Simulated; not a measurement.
# C3H6S3 (1,3,5-trithiane) at BHLYP/6-31G(d) (spherical functions)

Aim: the electronic atomisation energy of C3H6S3 (1,3,5-trithiane) at BHLYP/6-31G* (spherical functions), from 4 runs. 

The results are computed with an electronic-structure code.

44 further runs of the same task are left out: 44 set aside as unsound or not needed. Runs told in other sessions of the task aren't counted.

**1. The system as given**

The species is C3H6S3 (12 atoms), meant as a singlet with charge 0. SMILES: `C1SCSCS1`. The shape is that of a PBE0-D4/def2-TZVP optimisation. This is one conformer, not always the lowest.

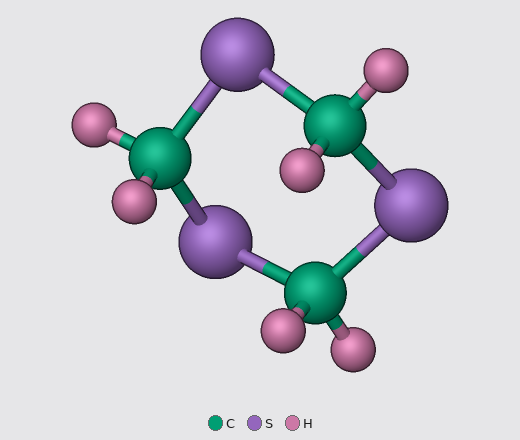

Viewed from a chosen angle; carbon teal, sulfur purple, hydrogen pink.

**2. A single-point energy at BHLYP/6-31G(d) (spherical functions)**

Contents of molecule.yaml:

```yaml
crystal:
  periodic: [false, false, false]
  atoms:
    - symbol: C
      position_ang: [-1.362140, -0.696780, 0.380560]
    - symbol: S
      position_ang: [-0.934790, -0.946510, -1.349450]
    - symbol: C
      position_ang: [0.801340, -0.480180, -1.270060]
    - symbol: S
      position_ang: [1.146280, 1.238160, -0.862370]
    - symbol: C
      position_ang: [0.496640, 1.254550, 0.815590]
    - symbol: S
      position_ang: [-1.275890, 0.995650, 0.985620]
    - symbol: H
      position_ang: [-2.401310, -1.008780, 0.488250]
    - symbol: H
      position_ang: [-0.746540, -1.345630, 1.010120]
    - symbol: H
      position_ang: [1.328610, -1.137870, -0.573110]
    - symbol: H
      position_ang: [1.210010, -0.647210, -2.267000]
    - symbol: H
      position_ang: [0.701390, 2.248450, 1.214380]
    - symbol: H
      position_ang: [1.036410, 0.526140, 1.427480]
basis:
  gaussian:
    orbitals: 6-31G_st_-spherical.json
accuracy: high
output: {orbitals: {seedname: orbitals}}
hamiltonian:
  xc: {name: BHLYP}
```

The basis set 6-31G* is read from a file made from the Basis Set Exchange's data (not shown).

Command:

```sh
dft run molecule.yaml --threads 1 --pin off --max-ram 3480MiB --events-out events.jsonl --progress --plain --runs-dir runs
```

Standard output:

```text
Warning: RAYON_NUM_THREADS=1 ignored (pool sized by the plan → 1); use --threads N
Functional definition: BHLYP
  name "BHLYP"
  parameter a = 0.5
  exchange = (1 - a)*b88_x + a*exact_x
  correlation = lyp_c
2641 factors; integrals over basis functions are off by at most 3.4e-9 eV
mean field evaluation 1: about -35708.3405 eV, gradient 2.5e1 eV
mean field evaluation 2: about -35709.1017 eV, gradient 1.9e1 eV
mean field evaluation 4: about -35709.9390 eV, gradient 5.7e-1 eV
mean field evaluation 8: about -35710.7613 eV, gradient 1.1e-1 eV
mean field evaluation 16: about -35710.7615 eV, gradient 1.2e-4 eV
mean field -35710.76151556 eV, -1312.3462800732 hartree, gradient 6.5e-8 eV, S^2 0.000000; 0 other end points of the search recorded, 0 dependent functions left out
reference -35710.76154190 eV, -1312.3462810412 hartree; 36, 36 occupied and 72, 72 virtual orbitals, 2641 factors
Total energy: -35710.76154190 eV, -1312.3462810412 hartree
```

It took 18 s on 1 thread of Arm Neoverse V2, shared host; peak memory 0.5 GiB.

**3. The C atom at the same level**

Contents of molecule.yaml:

```yaml
crystal:
  periodic: [false, false, false]
  atoms:
    - {symbol: C, position_ang: [0.000000, 0.000000, 0.000000]}
basis:
  gaussian: {orbitals: 6-31G_st_-spherical.json}
magnetization: {spin_polarized: true, initial_magnetization: 2}
accuracy: high
hamiltonian: {xc: {name: BHLYP}}
```

The basis set 6-31G* is read from a file made from the Basis Set Exchange's data (not shown).

Command:

```sh
dft run molecule.yaml --threads 1 --pin off --max-ram 3480MiB --events-out events.jsonl --progress --plain --runs-dir runs
```

Standard output:

```text
Warning: RAYON_NUM_THREADS=1 ignored (pool sized by the plan → 1); use --threads N
Functional definition: BHLYP
  name "BHLYP"
  parameter a = 0.5
  exchange = (1 - a)*b88_x + a*exact_x
  correlation = lyp_c
96 factors; integrals over basis functions are off by at most 1.1e-9 eV
mean field evaluation 1: about -1029.4486 eV, gradient 3.6e0 eV
mean field evaluation 2: about -1029.5272 eV, gradient 6.7e-1 eV
mean field evaluation 4: about -1029.5303 eV, gradient 1.8e-2 eV
mean field evaluation 8: about -1029.5303 eV, gradient 4.3e-6 eV
mean field -1029.53028010 eV, -37.8345399529 hartree, gradient 1.8e-8 eV, S^2 2.002539; 0 other end points of the search recorded, 0 dependent functions left out
reference -1029.53029223 eV, -37.8345403989 hartree; 4, 2 occupied and 10, 12 virtual orbitals, 96 factors
Total energy: -1029.53029223 eV, -37.8345403989 hartree
```

Wall time 0.24 s (1 thread of Arm Neoverse V2, shared host).

**4. The H atom**

Contents of input.yaml:

```yaml
crystal:
  periodic: [false, false, false]
  atoms:
    - symbol: H
      position_ang: [0.000000, 0.000000, 0.000000]
basis:
  gaussian:
    orbitals: "6-31G*"
magnetization:
  spin_polarized: true
  initial_magnetization: 1
hamiltonian:
  xc: {name: BHLYP}
accuracy: high
```

Run the same way, it converges to -0.49683 Eh (log not shown).

**5. The S atom at the same level**

Contents of molecule.yaml:

```yaml
crystal:
  periodic: [false, false, false]
  atoms:
    - {symbol: S, position_ang: [0.000000, 0.000000, 0.000000]}
basis:
  gaussian:
    orbitals: 6-31G_st_-spherical.json
magnetization:
  spin_polarized: true
  initial_magnetization: 2
hamiltonian:
  xc: {name: BHLYP}
accuracy: high
```

The basis set 6-31G* is read from a file made from the Basis Set Exchange's data (not shown).

Run the same way, it converges to -398.09303 Eh (log not shown).

**6. Summary of results**

Level: BHLYP/6-31G* (spherical functions).

```
                     quantity           value
       molecule: total energy  -1312.34628 Eh
        molecule: HOMO energy        -7.55 eV
        molecule: LUMO energy         1.53 eV
      molecule: HOMO–LUMO gap         9.09 eV
         C atom: total energy    -37.83454 Eh
                 C atom: ⟨S²⟩           2.003
         H atom: total energy     -0.49683 Eh
                 H atom: ⟨S²⟩           0.750
         S atom: total energy   -398.09303 Eh
                 S atom: ⟨S²⟩           2.003
electronic atomisation energy       43.064 eV
```

What this shows: Taking the molecule apart into free atoms costs 43.06 eV (993 kcal/mol), before zero-point energy and without spin-orbit coupling.
